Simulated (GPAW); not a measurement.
**CH3FZn: property calculation**

- system: CH3FZn
- method: PBE/real-space grid, RKS, scalar-relativistic datasets (GPAW 26.7.0)

The geometry comes from this level: GFN2-xTB.

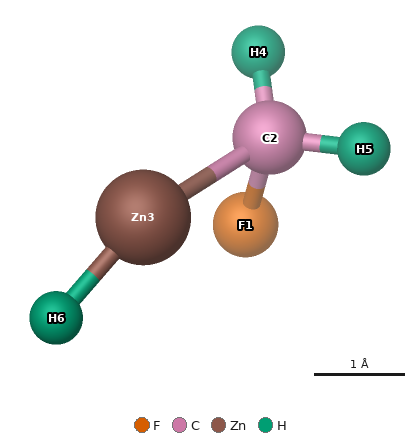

**Figure 1.** The structure (ball-and-stick view, seen at a tilt; atoms are numbered from 1 in the order of the input). Sticks mark near contacts.

**Summary**

```json
{"quantity": "outcome", "value": "converged"}
{"quantity": "energy relative to the program's reference atoms", "value": "−23.2050 eV"}
{"quantity": "largest force", "value": "1.169 eV/Å"}
{"quantity": "HOMO", "value": "−6.18 eV"}
{"quantity": "LUMO", "value": "−1.52 eV"}
{"quantity": "dipole moment", "value": "1.91 D"}
{"quantity": "hardware", "value": "1 thread of Arm Neoverse V1, 24 GiB of memory available, shared host"}
{"quantity": "wall time", "value": "26 s"}
{"quantity": "peak memory", "value": "0.77 GiB"}
```

**Input (calc.py)**
```python
import numpy as np
from ase.io.zmatrix import parse_zmatrix
from ase.units import Debye
from gpaw import GPAW

mol = parse_zmatrix("""
F
C 1 1.427597
Zn 2 1.996046 1 86.46973
H 2 1.0893 1 104.80641 3 -124.42436
H 2 1.089973 4 108.29987 1 111.28153
H 3 1.509076 2 151.14123 4 113.22668
""")
mol.center(vacuum=4.5)

gpaw_calc = GPAW(mode='fd', h=0.18, maxiter=150, xc='PBE', txt='-')
mol.calc = gpaw_calc

energy = mol.get_potential_energy()
print(f'Energy = {energy:.5f} eV')
forces = mol.get_forces()
print('Forces (eV/Ang)')
for symbol, f in zip(mol.symbols, forces):
    print(f'{symbol:2} {f[0]:9.4f} {f[1]:9.4f} {f[2]:9.4f}')
dipole = mol.get_dipole_moment() / Debye
print(f'Dipole: {np.linalg.norm(dipole):.3f} D')
homo, lumo = gpaw_calc.get_homo_lumo()
print(f'HOMO                    {homo:.3f} eV')
print(f'LUMO: {lumo:.3f} eV')
print(f'Gap                     {lumo - homo:.3f} eV')
```

Launch command:
```bash
python3 calc.py
```

**The program's output**
```
__  _  _
 | _ |_)|_||  |
 |__||  | ||/\| - 26.7.0

units:  Angstrom and eV
cores:  1
OpenMP: False

Versions:
  Python: 3.12.14
  ASE:    3.29.0
  Numpy:  2.5.5
  Scipy:  1.18.1
  Libxc:  7.0.0

        _gpaw.cpython-312-aarch64-linux-gnu.so

Input parameters:
  mode=FD(),
  h=0.18,
  maxiter=150,
  xc=XC(name='PBE')

Diagonalizing LCAO Hamiltonian
Converting LCAO to fd mode
         .-------------------------.
        /|                         |
       / |                         |
      /  |                         |
     /   |                         |
    /    |                         |
   /     |                         |
  /      |                         |
 *       |                         |
 |       |        H                |
 |       |          Zn             |
 |       |     F   H               |
 |       |                         |
 |       .---------H---------------.
 |      /                         /
 |     /                         /
 |    /                         /
 |   /                         /
 |  /                         /
 | /                         /
 |/                         /
 *-------------------------*

Atoms  # Å, Bohr magnetons
|   | symbol |        x |        y |        z |    initial magnetic moments |
|---|--------|----------|----------|----------|-----------------------------|
| 0 |      F | 4.500000 | 5.095353 | 5.368698 | ( 0.0000,  0.0000,  0.0000) |
| 1 |      C | 5.927597 | 5.095353 | 5.368698 | ( 0.0000,  0.0000,  0.0000) |
| 2 |     Zn | 5.804689 | 7.087611 | 5.368698 | ( 0.0000,  0.0000,  0.0000) |
| 3 |      H | 6.205972 | 4.500000 | 4.500000 | ( 0.0000,  0.0000,  0.0000) |
| 4 |      H | 6.203263 | 4.541256 | 6.265931 | ( 0.0000,  0.0000,  0.0000) |
| 5 |      H | 5.002901 | 8.362326 | 5.466412 | ( 0.0000,  0.0000,  0.0000) |

Unit cell  # Å
| periodic |         x |         y |         z |   lengths |    angles |
|----------|-----------|-----------|-----------|-----------|-----------|
|       no | 10.705972 |  0.000000 |  0.000000 | 10.705972 | 90.000000 |
|       no |  0.000000 | 12.862326 |  0.000000 | 12.862326 | 90.000000 |
|       no |  0.000000 |  0.000000 | 10.765931 | 10.765931 | 90.000000 |

Number of symmetries: 1
Symmetry operations  # r_c * U_cc + t_c -> r_c
|   | kind |            matrix            |
|---|------|------------------------------|
| 0 |  E   |  1, 0, 0,  0, 1, 0,  0, 0, 1 |

BZ-sampling:
  Number of BZ points: 1
  Number of IBZ points: 1

  Monkhorst-Pack size: [1, 1, 1]
  Monkhorst-Pack shift: [0, 0, 0]

K-points  # in reciprocal-cell coordinates
|   |                                coordinates |     weight |
|---|--------------------------------------------|------------|
| 0 | (  0.00000000,   0.00000000,   0.00000000) | 1.00000000 |

Uniform wave function grid shape: (np.int64(59), np.int64(71), np.int64(59))
Spin-components: 1 (collinear spins)
Bands:           20
Projectors:      25
Spin-degeneracy: 2
Datatype:        float64

  Storage: CPU
  Wave functions: 39_544_160 bytes (39_544_160 per core)

Parallelization:
  kpt:    1
  domain: 1
  band:   1

Density:
  Valence electrons: 26.0
  Components: 1
  Grid points: [60 72 60]
  Charge: 0.0  # |e|

Potential:
  Grid points: [60 72 60]

species:
  F:
    name:    Fluorine
    Z:       9.0
    valence: 7
    core:    2
    charge:  0.0  # [|e|]
    file:    F.PBE.gz
    compensation charges:
      type: gauss
      rc: 0.20  # [Å]
      lmax: 2
    cutoffs:
      filter: 1.14  # [Å]
      core: 0.74  # [Å]
    projectors
    | kind |    occ | energy [eV] | rcut [Å] |
    |------|--------|-------------|----------|
    |   2s |  2.000 |     -29.898 |    0.635 |
    |   2p |  5.000 |     -11.110 |    0.635 |
    |    s |        |      -2.687 |    0.635 |
    |    p |        |      16.102 |    0.635 |
    |    d |        |       0.000 |    0.635 |

    Using partial waves for F as LCAO basis

  C:
    name:    Carbon
    Z:       6.0
    valence: 4
    core:    2
    charge:  0.0  # [|e|]
    file:    C.PBE.gz
    compensation charges:
      type: gauss
      rc: 0.20  # [Å]
      lmax: 2
    cutoffs:
      filter: 1.14  # [Å]
      core: 1.14  # [Å]
    projectors
    | kind |    occ | energy [eV] | rcut [Å] |
    |------|--------|-------------|----------|
    |   2s |  2.000 |     -13.751 |    0.635 |
    |   2p |  2.000 |      -5.284 |    0.635 |
    |    s |        |      13.461 |    0.635 |
    |    p |        |      21.927 |    0.635 |
    |    d |        |       0.000 |    0.635 |

    Using partial waves for C as LCAO basis

  Zn:
    name:    Zinc
    Z:       30.0
    valence: 12
    core:    18
    charge:  0.0  # [|e|]
    file:    Zn.PBE.gz
    compensation charges:
      type: gauss
      rc: 0.37  # [Å]
      lmax: 2
    cutoffs:
      filter: 2.14  # [Å]
      core: 2.28  # [Å]
    projectors
    | kind |    occ | energy [eV] | rcut [Å] |
    |------|--------|-------------|----------|
    |   4s |  2.000 |      -5.977 |    1.286 |
    |   4p |  0.000 |      -1.117 |    1.270 |
    |   3d | 10.000 |     -10.142 |    1.180 |
    |    s |        |      21.234 |    1.286 |
    |    p |        |      26.095 |    1.270 |
    |    d |        |      17.070 |    1.180 |

    Using partial waves for Zn as LCAO basis

  H:
    name:    Hydrogen
    Z:       1.0
    valence: 1
    core:    0
    charge:  0.0  # [|e|]
    file:    H.PBE.gz
    compensation charges:
      type: gauss
      rc: 0.15  # [Å]
      lmax: 2
    cutoffs:
      filter: 0.85  # [Å]
      core: 0.53  # [Å]
    projectors
    | kind |    occ | energy [eV] | rcut [Å] |
    |------|--------|-------------|----------|
    |   1s |  1.000 |      -6.494 |    0.476 |
    |    s |        |      20.717 |    0.476 |
    |    p |        |       0.000 |    0.476 |

    Using partial waves for H as LCAO basis

Reference energy: -52640.506040  # eV

eigensolver:
  PPCG
  Converge bands: occupied
  niter=2

density mixing:
  MSR1-Mixer
  Pratt-step length: 0.05
  Maximum mixing coefficient: 0.75
  Old densities: 10
  SVD Regularization: 0.005
  Good broyden scale: 1.0
  Trust region scale: 1.0
  Backstep threshold: 4.0
  History deletion threshold: 6.0
  Fourier metric: weight=20.0, sigma=0.015

occupation numbers:
  # Zero width

FastPoissonSolver using
    Stencil: 6*3+1=19 point O(h^6) finite-difference Laplacian
    FFT axes: []
    FST axes: [np.int64(0), np.int64(2), np.int64(1)]

xc functional:
  name: PBE with 2 nearest neighbor stencil
interpolation: tri-quintic # 5. degree polynomial

Initialization done in: 1.914 s

convergence criteria:
- Maximum [total energy] change in last 3 cyles: 0.0005 eV / valence electron
- Maximum integral of absolute [dens]ity change: 0.0001 electrons / valence electron
- Maximum integral of absolute [eigenst]ate change: 4e-08 eV^2 / valence electron
maximum number of iterations: 150

SCF iterations
|iter     |     time |      energy | eigst |  dens |
|---------|----------|-------------|-------|-------|
|iter:   1| 00:00:03 |  -25.855025 | +1.07 |       |
|iter:   2| 00:00:05 |  -25.425297 | -0.16 | -0.87 |
|iter:   3| 00:00:06 |  -23.242932 | +0.10 | -0.91 |
|iter:   4| 00:00:08 |  -23.214361 | -0.38 | -1.54 |
|iter:   5| 00:00:09 |  -23.203332 | -1.24 | -1.87 |
|iter:   6| 00:00:11 |  -23.204460c| -2.09 | -2.28 |
|iter:   7| 00:00:13 |  -23.204877c| -2.82 | -2.72 |
|iter:   8| 00:00:14 |  -23.204956c| -3.45 | -3.13 |
|iter:   9| 00:00:16 |  -23.204962c| -4.06 | -3.76 |
|iter:  10| 00:00:17 |  -23.204963c| -4.56 | -4.21c|
|iter:  11| 00:00:19 |  -23.204964c| -5.08 | -4.60c|
|iter:  12| 00:00:21 |  -23.204964c| -5.56 | -5.14c|
|iter:  13| 00:00:22 |  -23.204964c| -6.26 | -5.49c|
|iter:  14| 00:00:24 |  -23.204964c| -6.77 | -5.89c|
|iter:  15| 00:00:26 |  -23.204964c| -7.48c| -6.17c|

Converged in 15 steps
SCF loop duration: 23.619 s (1.575 s/step)
Energy contributions relative to reference atoms: (reference = -52640.506040)

Energy contributions:
  Kinetic:          23.044512
  Coulomb:         -24.415855
  Zero:              0.251111
  External:          0.000000
  Xc:              -22.084732
  Entropy:           0.000000
  Spinorbit:         0.000000
  ----------------------------
  Free energy:     -23.204964
  Extrapolated:    -23.204964

dipole moment: (0.397790, -0.016606, -0.018293)  # |e|*Ang

Fermi level: -3.852
Eigenvalues  # (at kpt = [0.000, 0.000, 0.000])
| band index |      eig [eV] | occ [0-2] |
|------------|---------------|-----------|
|          0 |       -29.585 |     2.000 |
|        ... |               |           |
|          5 |       -11.229 |     2.000 |
|          6 |       -11.212 |     2.000 |
|          7 |       -11.033 |     2.000 |
|          8 |       -10.869 |     2.000 |
|          9 |       -10.313 |     2.000 |
|         10 |        -7.988 |     2.000 |
|         11 |        -7.871 |     2.000 |
|         12 |        -6.180 |     2.000 |
|         13 |        -1.525 |     0.000 |
|         14 |        -1.200 |     0.000 |
|         15 |        -0.502 |     0.000 |
|         16 |         0.388 |     0.000 |
|         17 |         0.741 |     0.000 |
|         18 |         1.056 |     0.000 |
|         19 |         1.357 |     0.000 |

Gap: 4.655 eV
Transition (v -> c):
  (s=0, k=0, n=12, [0.00, 0.00, 0.00]) -> (s=0, k=0, n=13, [0.00, 0.00, 0.00])
No difference between direct/indirect transitions
vacuum-level: 0.000  # V
Energy = -23.20496 eV

Forces  # eV/Ang
|        x |        y |        z |
|----------|----------|----------|
| -1.10986 | -0.34873 | -0.11846 |  # F    0
|  0.06675 |  0.48783 | -0.01932 |  # C    1
|  0.07120 | -0.70494 |  0.07465 |  # Zn   2
|  0.40125 |  0.07098 | -0.32863 |  # H    3
|  0.39929 |  0.06565 |  0.30494 |  # H    4
|  0.16043 |  0.41500 | -0.04848 |  # H    5

Force computation time: 0.107  # s
Forces (eV/Ang)
F    -1.1099   -0.3487   -0.1185
C     0.0667    0.4878   -0.0193
Zn    0.0712   -0.7049    0.0747
H     0.4013    0.0710   -0.3286
H     0.3993    0.0657    0.3049
H     0.1604    0.4150   -0.0485
Dipole: 1.914 D
HOMO                    -6.180 eV
LUMO: -1.525 eV
Gap                     4.655 eV
```

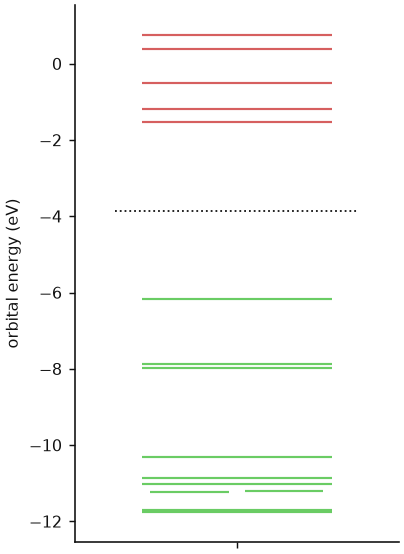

**Figure 2.** Orbital energies near the frontier; the dotted line parts filled from empty levels, and levels within 0.02 eV of each other stand side by side. Highest filled −6.18 eV, lowest empty −1.52 eV, 4.66 eV apart.
